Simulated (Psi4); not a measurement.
# C2H6NSi: single-point calculation

The run: single-point calculation of C2H6NSi, multiplicity 2. Method and program: PBE0/def2-SVP, UKS, dispersion D4 (Psi4 1.11).

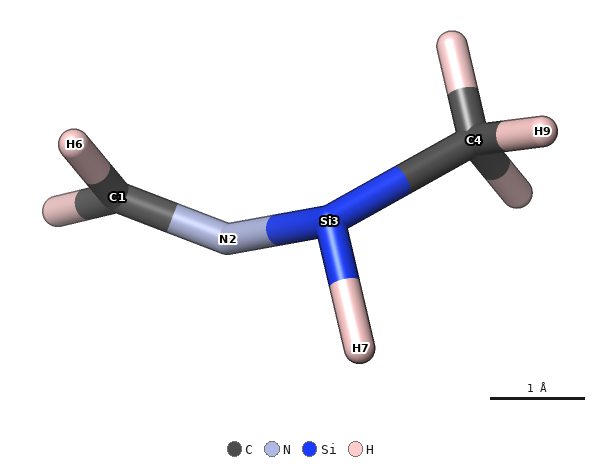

The structure (stick view, seen at a tilt; atoms are numbered from 1 in the order of the input). Bond lengths as drawn: C–H 1.09 to 1.10 Å, C–N 1.26 Å, C–Si 1.86 Å, H–Si 1.49 Å and N–Si 1.75 Å.

Input (c2h6nsi.py)
```python
import psi4

psi4.set_memory('1600 MB')
psi4.set_num_threads(1)
psi4.set_output_file('psi4.out', False)

molecule = psi4.geometry("""
0 2
C     -0.763200     2.027200     0.389900
N     -0.749500     1.001600    -0.336400
Si    -0.379200    -0.602800     0.247400
C      1.068600    -1.271000    -0.713200
H     -0.997700     3.009000    -0.039500
H     -0.550300     2.023600     1.471900
H     -1.590400    -1.434700     0.023400
H      0.849500    -1.270200    -1.783000
H      1.292800    -2.296000    -0.407900
H      1.959900    -0.662200    -0.545500
symmetry c1
""")

psi4.set_options(dict(basis='def2-SVP', reference='uks'))

E = psi4.energy('PBE0-D4')
print(f'PBE0-D4 energy: {E:.10f} Eh')
```

Command:
```bash
python c2h6nsi.py
```

The program's output
```
Psi4 1.11 release

   => Loading Basis Set <=

    Name: DEF2-SVP
    Role: ORBITAL
    Keyword: BASIS

   => PBE0-D4(BJ,EEQ)ATM: Empirical Dispersion <=

        a1 =       0.400856
        a2 =       5.029288
       alp =      16.000000
        s6 =       1.000000
        s8 =       1.200655
        s9 =       1.000000
        ga =       3.000000
        gc =       2.000000
        wf =       6.000000

         ---------------------------------------------------------
                                   SCF
                              UKS Reference
                        1 Threads,   1525 MiB Core
         ---------------------------------------------------------

  ==> Geometry <==

    Molecular point group: c1
    Full point group: C1

    Geometry (in Angstrom), charge = 0, multiplicity = 2:

       Center              X                  Y                   Z               Mass
    ------------   -----------------  -----------------  -----------------  -----------------
         C           -0.534563183160     1.949451964466     0.430986887291    12.000000000000
         N           -0.520863183160     0.923851964466    -0.295313112709    14.003074004430
         SI          -0.150563183160    -0.680548035534     0.288486887291    27.976926534650
         C            1.297236816840    -1.348748035534    -0.672113112709    12.000000000000
         H           -0.769063183160     2.931251964466     0.001586887291     1.007825032230
         H           -0.321663183160     1.945851964466     1.512986887291     1.007825032230
         H           -1.361763183160    -1.512448035534     0.064486887291     1.007825032230
         H            1.078136816840    -1.347948035534    -1.741913112709     1.007825032230
         H            1.521436816840    -2.373748035534    -0.366813112709     1.007825032230
         H            2.188536816840    -0.739948035534    -0.504413112709     1.007825032230

  Running in c1 symmetry.

  Rotational constants: A =      0.54964  B =      0.11384  C =      0.10313 [cm^-1]
  Rotational constants: A =  16477.79540  B =   3412.95278  C =   3091.77446 [MHz]
  Nuclear repulsion =  149.950836285179037

  Charge       = 0
  Multiplicity = 2
  Electrons    = 39
  Nalpha       = 20
  Nbeta        = 19

  ==> Algorithm <==

  SCF Algorithm Type is DF.
  DIIS enabled.
  MOM disabled.
  Fractional occupation disabled.
  Guess Type is SAD.
  Energy threshold   = 1.00e-06
  Density threshold  = 1.00e-06
  Integral threshold = 1.00e-12

  ==> Primary Basis <==

  Basis Set: DEF2-SVP
    Blend: DEF2-SVP
    Number of shells: 44
    Number of basis functions: 90
    Number of Cartesian functions: 94
    Spherical Harmonics?: true
    Max angular momentum: 2

  ==> DFT Potential <==

   => LibXC <=

    Version 7.1.2

   => Composite Functional: PBE0-D4BJEEQATM <=

    PBE0-d4bjeeqatm Hyb-GGA Exchange-Correlation Functional

    Deriv               =              1
    GGA                 =           TRUE
    Meta                =          FALSE

    Exchange Hybrid     =           TRUE
    MP2 Hybrid          =          FALSE

   => Exchange Functionals <=

    0.7500   Perdew, Burke & Ernzerhof

   => Exact (HF) Exchange <=

    0.2500               HF

   => Correlation Functionals <=

    1.0000   Perdew, Burke & Ernzerhof

   => LibXC Density Thresholds  <==

    XC_HYB_GGA_XC_PBEH:  1.00E-15

   => Molecular Quadrature <=

    Radial Scheme          =       TREUTLER
    Pruning Scheme         =           NONE
    Nuclear Scheme         =       TREUTLER

    Blocking Scheme        =         OCTREE
    BS radius alpha        =              1
    Pruning alpha          =              1
    Radial Points          =             75
    Spherical Points       =            302
    Total Points           =         215991
    Total Blocks           =           1658
    Max Points             =            256
    Max Functions          =             89
    Weights Tolerance      =       1.00E-15

   => Loading Basis Set <=

    Name: (DEF2-SVP AUX)
    Role: JKFIT
    Keyword: DF_BASIS_SCF

  ==> Integral Setup <==

  DFHelper Memory: AOs need 0.030 GiB; user supplied 0.700 GiB.
  SCF_SUBTYPE=INCORE selected. In-core MEM_DF algorithm will be used.
  Using in-core AOs.

  ==> MemDFJK: Density-Fitted J/K Matrices <==

    J tasked:                   Yes
    K tasked:                   Yes
    wK tasked:                   No
    Memory [MiB]:               717
    Algorithm:                 Core
    Schwarz Cutoff:           1E-12
    Mask sparsity (%):       2.8642
    Fitting Condition:        1E-10

   => Auxiliary Basis Set <=

  Basis Set: (DEF2-SVP AUX)
    Blend: DEF2-UNIVERSAL-JKFIT
    Number of shells: 149
    Number of basis functions: 463
    Number of Cartesian functions: 546
    Spherical Harmonics?: true
    Max angular momentum: 4

  Cached 100.0% of DFT collocation blocks in 0.417 [GiB].

  Minimum eigenvalue in the overlap matrix is 8.3121957371E-03.
  Reciprocal condition number of the overlap matrix is 1.5808143832E-03.
    Using symmetric orthogonalization.

  ==> Pre-Iterations <==

  SCF Guess: Superposition of Atomic Densities via on-the-fly atomic UHF (no occupation information).

   -------------------------
    Irrep   Nso     Nmo
   -------------------------
     A         90      90
   -------------------------
    Total      90      90
   -------------------------

  ==> Iterations <==

                           Total Energy        Delta E     RMS |[F,P]|

   @DF-UKS iter SAD:  -422.91450155997717   -4.22915e+02   0.00000e+00
   @DF-UKS iter   1:  -423.16272198696407   -2.48220e-01   9.12893e-03 ADIIS/DIIS
   @DF-UKS iter   2:  -422.63779766165504    5.24924e-01   1.37149e-02 ADIIS/DIIS
   @DF-UKS iter   3:  -423.49584066327031   -8.58043e-01   3.32195e-03 ADIIS/DIIS
   @DF-UKS iter   4:  -423.53561604290707   -3.97754e-02   1.09943e-03 ADIIS/DIIS
   @DF-UKS iter   5:  -423.54076164820657   -5.14561e-03   2.82834e-04 ADIIS/DIIS
   @DF-UKS iter   6:  -423.54123905880158   -4.77411e-04   1.03628e-04 ADIIS/DIIS
   @DF-UKS iter   7:  -423.54132581820397   -8.67594e-05   3.69273e-05 DIIS
   @DF-UKS iter   8:  -423.54135053567046   -2.47175e-05   1.60919e-05 DIIS
   @DF-UKS iter   9:  -423.54135584972289   -5.31405e-06   6.27382e-06 DIIS
   @DF-UKS iter  10:  -423.54135713029052   -1.28057e-06   3.00285e-06 DIIS
   @DF-UKS iter  11:  -423.54135730871525   -1.78425e-07   1.48083e-06 DIIS
   @DF-UKS iter  12:  -423.54135737094151   -6.22263e-08   5.54436e-07 DIIS
  Energy and wave function converged.

  ==> Post-Iterations <==

   Electrons on quadrature grid:
      Nalpha   =   20.0000128223 ; deviation = 1.282e-05
      Nbeta    =   19.0000096711 ; deviation = 9.671e-06
      Ntotal   =   39.0000224934 ; deviation = 2.249e-05

   @Spin Contamination Metric:   1.799573542E-03
   @S^2 Expected:                7.500000000E-01
   @S^2 Observed:                7.517995735E-01
   @S   Expected:                5.000000000E-01
   @S   Observed:                5.000000000E-01

    Orbital Energies [Eh]
    ---------------------

    Alpha Occupied:

       1A    -66.238334     2A    -14.386585     3A    -10.293749
       4A    -10.221451     5A     -5.331203     6A     -3.671804
       7A     -3.667281     8A     -3.666068     9A     -0.924487
      10A     -0.718300    11A     -0.631802    12A     -0.534802
      13A     -0.476137    14A     -0.435820    15A     -0.422116
      16A     -0.399269    17A     -0.379527    18A     -0.325414
      19A     -0.285362    20A     -0.195914

    Alpha Virtual:

      21A     -0.027082    22A      0.056267    23A      0.071971
      24A      0.102202    25A      0.113645    26A      0.135845
      27A      0.144066    28A      0.154120    29A      0.161849
      30A      0.222802    31A      0.292104    32A      0.355444
      33A      0.380580    34A      0.411021    35A      0.439076
      36A      0.444802    37A      0.485861    38A      0.498188
      39A      0.526205    40A      0.560029    41A      0.595950
      42A      0.612511    43A      0.625271    44A      0.645018
      45A      0.653696    46A      0.665683    47A      0.686449
      48A      0.687505    49A      0.704607    50A      0.821025
      51A      0.831181    52A      0.893437    53A      0.924058
      54A      0.943873    55A      0.956855    56A      1.071187
      57A      1.183936    58A      1.191529    59A      1.259304
      60A      1.272766    61A      1.429857    62A      1.540652
      63A      1.587840    64A      1.606377    65A      1.615706
      66A      1.660656    67A      1.764579    68A      1.781900
      69A      1.830403    70A      1.869815    71A      1.898845
      72A      1.943827    73A      1.968899    74A      1.980228
      75A      2.059543    76A      2.116995    77A      2.269255
      78A      2.375399    79A      2.393142    80A      2.448844
      81A      2.463576    82A      2.512853    83A      2.594001
      84A      2.715099    85A      2.748041    86A      2.910046
      87A      2.937583    88A      2.947208    89A      3.127919
      90A      3.218104

    Beta Occupied:

       1A    -66.235426     2A    -14.383708     3A    -10.293749
       4A    -10.220637     5A     -5.327312     6A     -3.665471
       7A     -3.663926     8A     -3.661740     9A     -0.918893
      10A     -0.714486    11A     -0.629475    12A     -0.525847
      13A     -0.471289    14A     -0.430262    15A     -0.416068
      16A     -0.392408    17A     -0.376401    18A     -0.319752
      19A     -0.265058

    Beta Virtual:

      20A     -0.065156    21A     -0.025782    22A      0.073503
      23A      0.085171    24A      0.105258    25A      0.128209
      26A      0.139934    27A      0.148986    28A      0.158281
      29A      0.171943    30A      0.235876    31A      0.298714
      32A      0.367598    33A      0.394620    34A      0.423104
      35A      0.450659    36A      0.462337    37A      0.496094
      38A      0.505572    39A      0.541918    40A      0.567728
      41A      0.604218    42A      0.625202    43A      0.641901
      44A      0.651139    45A      0.666219    46A      0.670117
      47A      0.688298    48A      0.689020    49A      0.713650
      50A      0.829200    51A      0.837042    52A      0.901267
      53A      0.935025    54A      0.950217    55A      0.964513
      56A      1.077417    57A      1.187802    58A      1.192749
      59A      1.262974    60A      1.277094    61A      1.430669
      62A      1.541888    63A      1.589315    64A      1.612831
      65A      1.624936    66A      1.661452    67A      1.766600
      68A      1.783330    69A      1.833999    70A      1.872600
      71A      1.899689    72A      1.944991    73A      1.971923
      74A      1.983134    75A      2.062904    76A      2.125061
      77A      2.272242    78A      2.382452    79A      2.399032
      80A      2.450624    81A      2.466282    82A      2.514700
      83A      2.598647    84A      2.717006    85A      2.749277
      86A      2.911201    87A      2.939707    88A      2.948288
      89A      3.130888    90A      3.222272

    Final Occupation by Irrep:
              A
    DOCC [    19 ]
    SOCC [     1 ]
    NA   [    20 ]
    NB   [    19 ]

  @DF-UKS Final Energy:  -423.54135737094151

   => Energetics <=

    Nuclear Repulsion Energy =            149.9508362851790366
    One-Electron Energy =                -878.9979204115844595
    Two-Electron Energy =                 336.2449359495121826
    DFT Exchange-Correlation Energy =     -30.7332873039152652
    Empirical Dispersion Energy =          -0.0059218901329058
    VV10 Nonlocal Energy =                  0.0000000000000000
    Total Energy =                       -423.5413573709415118

  UHF NO Occupations:
  HONO-2 :   18  A 1.9999217
  HONO-1 :   19  A 1.9993573
  HONO-0 :   20  A 1.0000000
  LUNO+0 :   21  A 0.0006427
  LUNO+1 :   22  A 0.0000783
  LUNO+2 :   23  A 0.0000741
  LUNO+3 :   24  A 0.0000469

Computation Completed

Properties will be evaluated at   0.000000,   0.000000,   0.000000 [a0]

Properties computed using the SCF density matrix

 Multipole Moments:

 ------------------------------------------------------------------------------------
     Multipole            Electronic (a.u.)      Nuclear  (a.u.)        Total (a.u.)
 ------------------------------------------------------------------------------------

 L = 1.  Multiply by 2.5417464519 to convert [e a0] to [Debye]
 Dipole X            :         -1.8996894            2.1878037            0.2881143
 Dipole Y            :          1.2949858           -1.0459131            0.2490727
 Dipole Z            :          1.2496036           -0.9622701            0.2873335
 Magnitude           :                                                    0.4770824

 ------------------------------------------------------------------------------------

	total time  =         34 seconds =       0.57 minutes
```

Standard output
```
PBE0-D4 energy: -423.5413573709 Eh
```

Key numbers

```tsv
quantity	value
outcome	converged
total energy	−423.541357 hartree
dispersion energy	−0.005922 hartree
basis functions	90
⟨S²⟩	0.752
dipole moment	1.21 D
hardware	1 thread of Intel Xeon @ 2.50GHz (Skylake/Cascade Lake), 189 GiB of memory available, shared host
wall time	38 s
peak memory	0.68 GiB
```
